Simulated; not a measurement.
**Molecular dynamics, with input and output: CH9PSn (part 1 of 3)**

CH9PSn, computed with RKS BHLYP/def2-SVP.

It belongs to a series of runs on one base structure; here: dynamics from the highest image of the converged band. Figures and captions count atoms from 1; the log counts them from 0 in places.

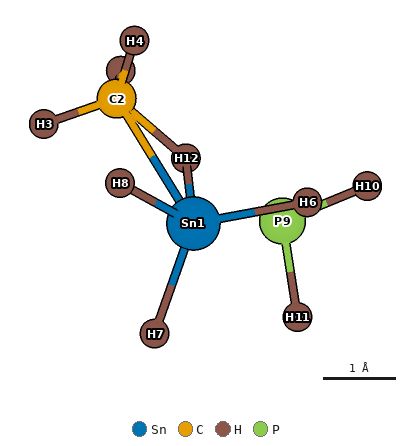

Fig. 1: The starting structure (ball-and-stick view, seen at a tilt; atoms are numbered from 1 in the order of the input). Sticks mark near contacts. Bond lengths as drawn: C–H 1.09 to 1.37 Å, C–Sn 2.42 Å, H–P 1.42 Å and H–Sn 1.69 to 2.00 Å.

### Results in brief

```tsv
quantity	value
outcome	finished
mean temperature over the second half	1941 K
trajectory	200 steps, 100 fs
ensemble	nve
temperature in the input	100.0 K
time step	0.5 fs
potential energy (last step)	−16295.6241 eV
mean-field energy (last step)	−16295.6241 eV
largest force (length of the vector) (last step)	4.459 eV/Å
hardware	2 threads of Arm Neoverse V1, 24 GiB of memory available, shared host
wall time	9.8 min (CPU time 19 min)
peak memory	0.23 GiB
```

### Notes

So short a trajectory is not equilibrated.

### Input
```yaml
crystal:
  periodic: [false, false, false]
  atoms:
    - { symbol: Sn, position_ang: [0.214087, 0.1185, 0.058658] }
    - { symbol: C, position_ang: [-0.068231, 0.059511, 2.465224] }
    - { symbol: H, position_ang: [-1.160245, 0.043706, 2.441727] }
    - { symbol: H, position_ang: [0.332589, -0.94834, 2.594979] }
    - { symbol: H, position_ang: [0.245181, 0.664636, 3.323314] }
    - { symbol: H, position_ang: [1.737444, -0.322301, -0.536058] }
    - { symbol: H, position_ang: [-0.726208, 1.332376, -0.655202] }
    - { symbol: H, position_ang: [-0.739913, -1.327947, 0.09439] }
    - { symbol: P, position_ang: [1.772515, 2.518584, 1.307751] }
    - { symbol: H, position_ang: [2.960195, 1.840312, 0.928658] }
    - { symbol: H, position_ang: [1.488899, 2.990411, 0.000393] }
    - { symbol: H, position_ang: [0.640287, 1.019852, 1.795864] }
basis:
  gaussian: { orbitals: def2-SVP }
hamiltonian:
  xc: { name: BHLYP }
md:
  timestep: 0.5
  n_steps: 200
  ensemble: nve
  temperature: 100.0
  initial_velocities: maxwell_boltzmann
  seed: 11593
```

Launched with:
```bash
dft run input.yaml --threads 2 --pin off --max-ram 3072MiB --backend cpu --events-out ev --progress --plain --runs-dir out
```

### The program's output
```
Engine: dft, aarch64-unknown-linux-gnu
Functional definition: BHLYP
  parameter a = 0.5
  exchange = (1 - a)*b88_x + a*exact_x
  correlation = lyp_c
1207 factors; integrals over basis functions are off by at most 3.7e-4 eV
mean field evaluation 1: about -16290.2449 eV, gradient 3.2e1 eV
mean field evaluation 2: about -16290.7989 eV, gradient 2.8e1 eV
mean field evaluation 4: about -16292.9136 eV, gradient 1.2e0 eV
mean field evaluation 8: about -16292.9616 eV, gradient 1.3e-2 eV
mean field evaluation 16: about -16292.9616 eV, gradient 2.4e-5 eV
mean field -16292.96164306 eV, -598.7552966163 hartree, gradient 2.4e-5 eV, S^2 0.000000; 0 other end points of the search recorded, 0 dependent functions left out
the calculation of the forces begins
reference -16292.96183302 eV, -598.7553035972 hartree; 26, 26 occupied and 77, 77 virtual orbitals, 1207 factors
md step     0: t =     0.00 fs  T =   100.0 K  F+E_penalty+E_count = -16292.96164306 eV  E_kin = 0.129260 eV  conserved = -16292.83238306 eV  (26 SCF iters)
these checks for a lower state are left out or cut short: starts, cluster_reference, orbital_swaps, neighbouring_geometries, increment
1207 factors; integrals over basis functions are off by at most 3.6e-4 eV
mean field -16292.95930829 eV, -598.7552108152 hartree, gradient 2.5e-5 eV, S^2 0.000000; 0 other end points of the search recorded, 0 dependent functions left out
the calculation of the forces begins
reference -16292.95949817 eV, -598.7552177933 hartree; 26, 26 occupied and 77, 77 virtual orbitals, 1207 factors
md step     1: t =     0.50 fs  T =    98.2 K  F+E_penalty+E_count = -16292.95930829 eV  E_kin = 0.126955 eV  conserved = -16292.83235292 eV  (25 SCF iters)
[... from here on the SCF iterations and repeated set-up lines of each step are left out, up to the last step ...]
md step     2: t =     1.00 fs  T =    93.1 K  F+E_penalty+E_count = -16292.95265004 eV  E_kin = 0.120379 eV  conserved = -16292.83227073 eV  (25 SCF iters)
md step     3: t =     1.50 fs  T =    85.7 K  F+E_penalty+E_count = -16292.94295497 eV  E_kin = 0.110797 eV  conserved = -16292.83215769 eV  (25 SCF iters)
md step     4: t =     2.00 fs  T =    77.3 K  F+E_penalty+E_count = -16292.93199052 eV  E_kin = 0.099946 eV  conserved = -16292.83204460 eV  (25 SCF iters)
md step     5: t =     2.50 fs  T =    69.3 K  F+E_penalty+E_count = -16292.92152855 eV  E_kin = 0.089568 eV  conserved = -16292.83196030 eV  (25 SCF iters)
md step     6: t =     3.00 fs  T =    62.6 K  F+E_penalty+E_count = -16292.91290095 eV  E_kin = 0.080981 eV  conserved = -16292.83191998 eV  (25 SCF iters)
md step     7: t =     3.50 fs  T =    57.9 K  F+E_penalty+E_count = -16292.90675975 eV  E_kin = 0.074839 eV  conserved = -16292.83192047 eV  (25 SCF iters)
md step     8: t =     4.00 fs  T =    55.1 K  F+E_penalty+E_count = -16292.90312054 eV  E_kin = 0.071177 eV  conserved = -16292.83194362 eV  (25 SCF iters)
md step     9: t =     4.50 fs  T =    53.9 K  F+E_penalty+E_count = -16292.90163984 eV  E_kin = 0.069675 eV  conserved = -16292.83196508 eV  (25 SCF iters)
md step    10: t =     5.00 fs  T =    54.2 K  F+E_penalty+E_count = -16292.90198738 eV  E_kin = 0.070022 eV  conserved = -16292.83196541 eV  (26 SCF iters)
md step    11: t =     5.50 fs  T =    55.9 K  F+E_penalty+E_count = -16292.90415846 eV  E_kin = 0.072224 eV  conserved = -16292.83193411 eV  (26 SCF iters)
md step    12: t =     6.00 fs  T =    59.4 K  F+E_penalty+E_count = -16292.90864227 eV  E_kin = 0.076771 eV  conserved = -16292.83187090 eV  (26 SCF iters)
md step    13: t =     6.50 fs  T =    65.5 K  F+E_penalty+E_count = -16292.91643438 eV  E_kin = 0.084652 eV  conserved = -16292.83178207 eV  (26 SCF iters)
md step    14: t =     7.00 fs  T =    75.3 K  F+E_penalty+E_count = -16292.92894633 eV  E_kin = 0.097271 eV  conserved = -16292.83167553 eV  (26 SCF iters)
md step    15: t =     7.50 fs  T =    90.0 K  F+E_penalty+E_count = -16292.94788717 eV  E_kin = 0.116330 eV  conserved = -16292.83155691 eV  (30 SCF iters)
md step    16: t =     8.00 fs  T =   111.2 K  F+E_penalty+E_count = -16292.97518166 eV  E_kin = 0.143754 eV  conserved = -16292.83142765 eV  (30 SCF iters)
md step    17: t =     8.50 fs  T =   140.5 K  F+E_penalty+E_count = -16293.01295998 eV  E_kin = 0.181674 eV  conserved = -16292.83128631 eV  (30 SCF iters)
md step    18: t =     9.00 fs  T =   179.8 K  F+E_penalty+E_count = -16293.06360424 eV  E_kin = 0.232470 eV  conserved = -16292.83113403 eV  (30 SCF iters)
md step    19: t =     9.50 fs  T =   231.1 K  F+E_penalty+E_count = -16293.12976988 eV  E_kin = 0.298783 eV  conserved = -16292.83098681 eV  (25 SCF iters)
md step    20: t =    10.00 fs  T =   296.5 K  F+E_penalty+E_count = -16293.21420331 eV  E_kin = 0.383308 eV  conserved = -16292.83089529 eV  (30 SCF iters)
md step    21: t =    10.50 fs  T =   377.6 K  F+E_penalty+E_count = -16293.31906406 eV  E_kin = 0.488094 eV  conserved = -16292.83097052 eV  (29 SCF iters)
md step    22: t =    11.00 fs  T =   474.2 K  F+E_penalty+E_count = -16293.44437307 eV  E_kin = 0.612965 eV  conserved = -16292.83140821 eV  (30 SCF iters)
md step    23: t =    11.50 fs  T =   582.4 K  F+E_penalty+E_count = -16293.58526321 eV  E_kin = 0.752774 eV  conserved = -16292.83248903 eV  (29 SCF iters)
md step    24: t =    12.00 fs  T =   691.3 K  F+E_penalty+E_count = -16293.72813190 eV  E_kin = 0.893630 eV  conserved = -16292.83450221 eV  (29 SCF iters)
md step    25: t =    12.50 fs  T =   781.0 K  F+E_penalty+E_count = -16293.84698522 eV  E_kin = 1.009471 eV  conserved = -16292.83751422 eV  (29 SCF iters)
md step    26: t =    13.00 fs  T =   822.1 K  F+E_penalty+E_count = -16293.90361139 eV  E_kin = 1.062701 eV  conserved = -16292.84091032 eV  (28 SCF iters)
md step    27: t =    13.50 fs  T =   785.6 K  F+E_penalty+E_count = -16293.85832443 eV  E_kin = 1.015470 eV  conserved = -16292.84285432 eV  (28 SCF iters)
md step    28: t =    14.00 fs  T =   663.2 K  F+E_penalty+E_count = -16293.69789000 eV  E_kin = 0.857299 eV  conserved = -16292.84059084 eV  (28 SCF iters)
md step    29: t =    14.50 fs  T =   495.2 K  F+E_penalty+E_count = -16293.47322222 eV  E_kin = 0.640145 eV  conserved = -16292.83307728 eV  (28 SCF iters)
md step    30: t =    15.00 fs  T =   373.3 K  F+E_penalty+E_count = -16293.30725316 eV  E_kin = 0.482501 eV  conserved = -16292.82475254 eV  (28 SCF iters)
md step    31: t =    15.50 fs  T =   388.6 K  F+E_penalty+E_count = -16293.32573381 eV  E_kin = 0.502364 eV  conserved = -16292.82337003 eV  (28 SCF iters)
md step    32: t =    16.00 fs  T =   555.8 K  F+E_penalty+E_count = -16293.54896050 eV  E_kin = 0.718475 eV  conserved = -16292.83048579 eV  (28 SCF iters)
md step    33: t =    16.50 fs  T =   798.0 K  F+E_penalty+E_count = -16293.87073534 eV  E_kin = 1.031476 eV  conserved = -16292.83925885 eV  (27 SCF iters)
md step    34: t =    17.00 fs  T =  1012.7 K  F+E_penalty+E_count = -16294.15260868 eV  E_kin = 1.309069 eV  conserved = -16292.84353932 eV  (27 SCF iters)
md step    35: t =    17.50 fs  T =  1139.1 K  F+E_penalty+E_count = -16294.31533150 eV  E_kin = 1.472386 eV  conserved = -16292.84294521 eV  (28 SCF iters)
md step    36: t =    18.00 fs  T =  1170.0 K  F+E_penalty+E_count = -16294.35233166 eV  E_kin = 1.512301 eV  conserved = -16292.84003101 eV  (28 SCF iters)
md step    37: t =    18.50 fs  T =  1129.3 K  F+E_penalty+E_count = -16294.29668464 eV  E_kin = 1.459748 eV  conserved = -16292.83693703 eV  (26 SCF iters)
md step    38: t =    19.00 fs  T =  1048.1 K  F+E_penalty+E_count = -16294.18927715 eV  E_kin = 1.354716 eV  conserved = -16292.83456124 eV  (29 SCF iters)
md step    39: t =    19.50 fs  T =   952.0 K  F+E_penalty+E_count = -16294.06357028 eV  E_kin = 1.230569 eV  conserved = -16292.83300140 eV  (29 SCF iters)
md step    40: t =    20.00 fs  T =   859.1 K  F+E_penalty+E_count = -16293.94250043 eV  E_kin = 1.110446 eV  conserved = -16292.83205486 eV  (29 SCF iters)
md step    41: t =    20.50 fs  T =   780.6 K  F+E_penalty+E_count = -16293.84053507 eV  E_kin = 1.009057 eV  conserved = -16292.83147845 eV  (29 SCF iters)
md step    42: t =    21.00 fs  T =   723.9 K  F+E_penalty+E_count = -16293.76681625 eV  E_kin = 0.935732 eV  conserved = -16292.83108470 eV  (29 SCF iters)
md step    43: t =    21.50 fs  T =   693.9 K  F+E_penalty+E_count = -16293.72774363 eV  E_kin = 0.896980 eV  conserved = -16292.83076408 eV  (30 SCF iters)
md step    44: t =    22.00 fs  T =   694.7 K  F+E_penalty+E_count = -16293.72851219 eV  E_kin = 0.898025 eV  conserved = -16292.83048759 eV  (29 SCF iters)
md step    45: t =    22.50 fs  T =   729.7 K  F+E_penalty+E_count = -16293.77349738 eV  E_kin = 0.943191 eV  conserved = -16292.83030671 eV  (29 SCF iters)
md step    46: t =    23.00 fs  T =   800.8 K  F+E_penalty+E_count = -16293.86548166 eV  E_kin = 1.035136 eV  conserved = -16292.83034601 eV  (29 SCF iters)
md step    47: t =    23.50 fs  T =   907.5 K  F+E_penalty+E_count = -16294.00380810 eV  E_kin = 1.173016 eV  conserved = -16292.83079242 eV  (29 SCF iters)
md step    48: t =    24.00 fs  T =  1044.3 K  F+E_penalty+E_count = -16294.18167242 eV  E_kin = 1.349804 eV  conserved = -16292.83186863 eV  (28 SCF iters)
md step    49: t =    24.50 fs  T =  1198.5 K  F+E_penalty+E_count = -16294.38299995 eV  E_kin = 1.549216 eV  conserved = -16292.83378402 eV  (29 SCF iters)
md step    50: t =    25.00 fs  T =  1348.5 K  F+E_penalty+E_count = -16294.57975933 eV  E_kin = 1.743130 eV  conserved = -16292.83662947 eV  (29 SCF iters)
md step    51: t =    25.50 fs  T =  1463.2 K  F+E_penalty+E_count = -16294.73148620 eV  E_kin = 1.891343 eV  conserved = -16292.84014348 eV  (27 SCF iters)
md step    52: t =    26.00 fs  T =  1506.6 K  F+E_penalty+E_count = -16294.79066273 eV  E_kin = 1.947368 eV  conserved = -16292.84329510 eV  (27 SCF iters)
md step    53: t =    26.50 fs  T =  1451.3 K  F+E_penalty+E_count = -16294.71985324 eV  E_kin = 1.875947 eV  conserved = -16292.84390658 eV  (27 SCF iters)
md step    54: t =    27.00 fs  T =  1303.3 K  F+E_penalty+E_count = -16294.52407146 eV  E_kin = 1.684582 eV  conserved = -16292.83948990 eV  (27 SCF iters)
md step    55: t =    27.50 fs  T =  1123.6 K  F+E_penalty+E_count = -16294.28291547 eV  E_kin = 1.452385 eV  conserved = -16292.83053068 eV  (28 SCF iters)
md step    56: t =    28.00 fs  T =  1015.5 K  F+E_penalty+E_count = -16294.13591098 eV  E_kin = 1.312666 eV  conserved = -16292.82324475 eV  (25 SCF iters)
md step    57: t =    28.50 fs  T =  1057.0 K  F+E_penalty+E_count = -16294.19077794 eV  E_kin = 1.366251 eV  conserved = -16292.82452688 eV  (28 SCF iters)
md step    58: t =    29.00 fs  T =  1234.7 K  F+E_penalty+E_count = -16294.42895661 eV  E_kin = 1.596023 eV  conserved = -16292.83293361 eV  (28 SCF iters)
md step    59: t =    29.50 fs  T =  1457.6 K  F+E_penalty+E_count = -16294.72490480 eV  E_kin = 1.884127 eV  conserved = -16292.84077797 eV  (28 SCF iters)
md step    60: t =    30.00 fs  T =  1631.7 K  F+E_penalty+E_count = -16294.95270325 eV  E_kin = 2.109169 eV  conserved = -16292.84353380 eV  (27 SCF iters)
md step    61: t =    30.50 fs  T =  1712.8 K  F+E_penalty+E_count = -16295.05600751 eV  E_kin = 2.213932 eV  conserved = -16292.84207527 eV  (27 SCF iters)
md step    62: t =    31.00 fs  T =  1704.9 K  F+E_penalty+E_count = -16295.04275191 eV  E_kin = 2.203751 eV  conserved = -16292.83900122 eV  (28 SCF iters)
md step    63: t =    31.50 fs  T =  1635.4 K  F+E_penalty+E_count = -16294.94997069 eV  E_kin = 2.113909 eV  conserved = -16292.83606182 eV  (28 SCF iters)
md step    64: t =    32.00 fs  T =  1534.3 K  F+E_penalty+E_count = -16294.81713894 eV  E_kin = 1.983265 eV  conserved = -16292.83387392 eV  (28 SCF iters)
md step    65: t =    32.50 fs  T =  1425.6 K  F+E_penalty+E_count = -16294.67520740 eV  E_kin = 1.842766 eV  conserved = -16292.83244189 eV  (28 SCF iters)
md step    66: t =    33.00 fs  T =  1325.7 K  F+E_penalty+E_count = -16294.54516345 eV  E_kin = 1.713588 eV  conserved = -16292.83157549 eV  (28 SCF iters)
md step    67: t =    33.50 fs  T =  1244.8 K  F+E_penalty+E_count = -16294.44008013 eV  E_kin = 1.608997 eV  conserved = -16292.83108342 eV  (28 SCF iters)
md step    68: t =    34.00 fs  T =  1188.9 K  F+E_penalty+E_count = -16294.36758247 eV  E_kin = 1.536753 eV  conserved = -16292.83082904 eV  (28 SCF iters)
md step    69: t =    34.50 fs  T =  1161.2 K  F+E_penalty+E_count = -16294.33171712 eV  E_kin = 1.500987 eV  conserved = -16292.83072974 eV  (28 SCF iters)
md step    70: t =    35.00 fs  T =  1163.1 K  F+E_penalty+E_count = -16294.33411952 eV  E_kin = 1.503379 eV  conserved = -16292.83074060 eV  (28 SCF iters)
md step    71: t =    35.50 fs  T =  1194.3 K  F+E_penalty+E_count = -16294.37465317 eV  E_kin = 1.543810 eV  conserved = -16292.83084284 eV  (28 SCF iters)
md step    72: t =    36.00 fs  T =  1253.8 K  F+E_penalty+E_count = -16294.45168237 eV  E_kin = 1.620644 eV  conserved = -16292.83103821 eV  (28 SCF iters)
md step    73: t =    36.50 fs  T =  1338.9 K  F+E_penalty+E_count = -16294.56205324 eV  E_kin = 1.730703 eV  conserved = -16292.83134996 eV  (28 SCF iters)
md step    74: t =    37.00 fs  T =  1445.9 K  F+E_penalty+E_count = -16294.70077496 eV  E_kin = 1.868950 eV  conserved = -16292.83182471 eV  (25 SCF iters)
md step    75: t =    37.50 fs  T =  1568.8 K  F+E_penalty+E_count = -16294.86036767 eV  E_kin = 2.027830 eV  conserved = -16292.83253737 eV  (28 SCF iters)
md step    76: t =    38.00 fs  T =  1699.1 K  F+E_penalty+E_count = -16295.02984196 eV  E_kin = 2.196253 eV  conserved = -16292.83358912 eV  (28 SCF iters)
md step    77: t =    38.50 fs  T =  1824.5 K  F+E_penalty+E_count = -16295.19340995 eV  E_kin = 2.358336 eV  conserved = -16292.83507401 eV  (28 SCF iters)
md step    78: t =    39.00 fs  T =  1928.3 K  F+E_penalty+E_count = -16295.32948224 eV  E_kin = 2.492488 eV  conserved = -16292.83699426 eV  (27 SCF iters)
md step    79: t =    39.50 fs  T =  1990.0 K  F+E_penalty+E_count = -16295.41130121 eV  E_kin = 2.572218 eV  conserved = -16292.83908291 eV  (27 SCF iters)
md step    80: t =    40.00 fs  T =  1989.2 K  F+E_penalty+E_count = -16295.41183052 eV  E_kin = 2.571282 eV  conserved = -16292.84054806 eV  (28 SCF iters)
md step    81: t =    40.50 fs  T =  1915.7 K  F+E_penalty+E_count = -16295.31623291 eV  E_kin = 2.476226 eV  conserved = -16292.84000652 eV  (28 SCF iters)
md step    82: t =    41.00 fs  T =  1783.4 K  F+E_penalty+E_count = -16295.14157121 eV  E_kin = 2.305276 eV  conserved = -16292.83629557 eV  (27 SCF iters)
md step    83: t =    41.50 fs  T =  1640.5 K  F+E_penalty+E_count = -16294.95079385 eV  E_kin = 2.120452 eV  conserved = -16292.83034145 eV  (28 SCF iters)
md step    84: t =    42.00 fs  T =  1554.8 K  F+E_penalty+E_count = -16294.83563750 eV  E_kin = 2.009671 eV  conserved = -16292.82596615 eV  (28 SCF iters)
md step    85: t =    42.50 fs  T =  1573.6 K  F+E_penalty+E_count = -16294.86089349 eV  E_kin = 2.034094 eV  conserved = -16292.82679950 eV  (28 SCF iters)
md step    86: t =    43.00 fs  T =  1688.3 K  F+E_penalty+E_count = -16295.01424662 eV  E_kin = 2.182238 eV  conserved = -16292.83200827 eV  (27 SCF iters)
md step    87: t =    43.50 fs  T =  1841.4 K  F+E_penalty+E_count = -16295.21757718 eV  E_kin = 2.380215 eV  conserved = -16292.83736257 eV  (27 SCF iters)
md step    88: t =    44.00 fs  T =  1969.8 K  F+E_penalty+E_count = -16295.38603194 eV  E_kin = 2.546135 eV  conserved = -16292.83989703 eV  (26 SCF iters)
md step    89: t =    44.50 fs  T =  2037.2 K  F+E_penalty+E_count = -16295.47284327 eV  E_kin = 2.633240 eV  conserved = -16292.83960351 eV  (26 SCF iters)
md step    90: t =    45.00 fs  T =  2038.9 K  F+E_penalty+E_count = -16295.47340408 eV  E_kin = 2.635539 eV  conserved = -16292.83786480 eV  (26 SCF iters)
md step    91: t =    45.50 fs  T =  1989.3 K  F+E_penalty+E_count = -16295.40721976 eV  E_kin = 2.571341 eV  conserved = -16292.83587877 eV  (26 SCF iters)
md step    92: t =    46.00 fs  T =  1907.8 K  F+E_penalty+E_count = -16295.30030246 eV  E_kin = 2.466082 eV  conserved = -16292.83422044 eV  (27 SCF iters)
md step    93: t =    46.50 fs  T =  1812.4 K  F+E_penalty+E_count = -16295.17577216 eV  E_kin = 2.342750 eV  conserved = -16292.83302237 eV  (24 SCF iters)
md step    94: t =    47.00 fs  T =  1716.5 K  F+E_penalty+E_count = -16295.05102284 eV  E_kin = 2.218802 eV  conserved = -16292.83222064 eV  (27 SCF iters)
md step    95: t =    47.50 fs  T =  1629.6 K  F+E_penalty+E_count = -16294.93810151 eV  E_kin = 2.106401 eV  conserved = -16292.83170079 eV  (27 SCF iters)
md step    96: t =    48.00 fs  T =  1557.9 K  F+E_penalty+E_count = -16294.84508392 eV  E_kin = 2.013723 eV  conserved = -16292.83136133 eV  (28 SCF iters)
md step    97: t =    48.50 fs  T =  1505.7 K  F+E_penalty+E_count = -16294.77741862 eV  E_kin = 1.946286 eV  conserved = -16292.83113299 eV  (27 SCF iters)
md step    98: t =    49.00 fs  T =  1476.0 K  F+E_penalty+E_count = -16294.73887298 eV  E_kin = 1.907893 eV  conserved = -16292.83097981 eV  (28 SCF iters)
md step    99: t =    49.50 fs  T =  1470.8 K  F+E_penalty+E_count = -16294.73201635 eV  E_kin = 1.901122 eV  conserved = -16292.83089453 eV  (22 SCF iters)
md step   100: t =    50.00 fs  T =  1491.1 K  F+E_penalty+E_count = -16294.75830250 eV  E_kin = 1.927407 eV  conserved = -16292.83089531 eV  (23 SCF iters)
md step   101: t =    50.50 fs  T =  1537.1 K  F+E_penalty+E_count = -16294.81782988 eV  E_kin = 1.986832 eV  conserved = -16292.83099820 eV  (22 SCF iters)
md step   102: t =    51.00 fs  T =  1607.4 K  F+E_penalty+E_count = -16294.90896260 eV  E_kin = 2.077718 eV  conserved = -16292.83124450 eV  (27 SCF iters)
md step   103: t =    51.50 fs  T =  1699.0 K  F+E_penalty+E_count = -16295.02777879 eV  E_kin = 2.196100 eV  conserved = -16292.83167867 eV  (28 SCF iters)
```
